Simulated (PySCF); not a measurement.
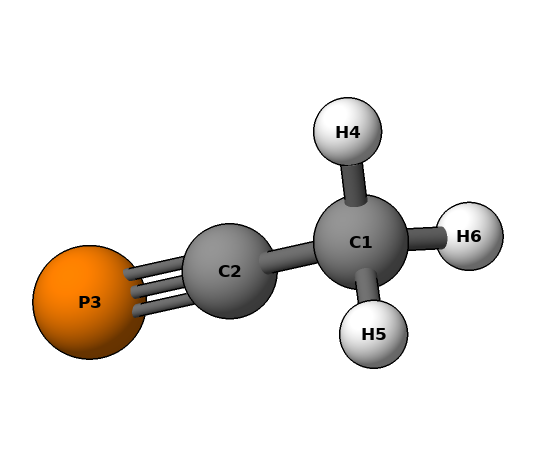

The questions are on isotropic NMR shieldings of the C atoms. The computed structure is the end point of a PBE0-D3(BJ)/def2-SVP optimisation. No frequency run is at hand to confirm it as a minimum. Level of theory: GIAO ωB97X-D/pcSseg-1 NMR shielding, non-relativistic, IEF-PCM chloroform (PySCF 2.14.0).

Give the isotropic NMR shieldings of the C atoms atom by atom.

```json
{"atom": "C1", "σ (ppm)": "168.6"}
{"atom": "C2", "σ (ppm)": "−4.8"}
```

Time and hardware: the wB97X-D/pcSseg-1 NMR shielding run behind this took 2.1 s of wall time on one thread of Arm Neoverse V2. Shared host.
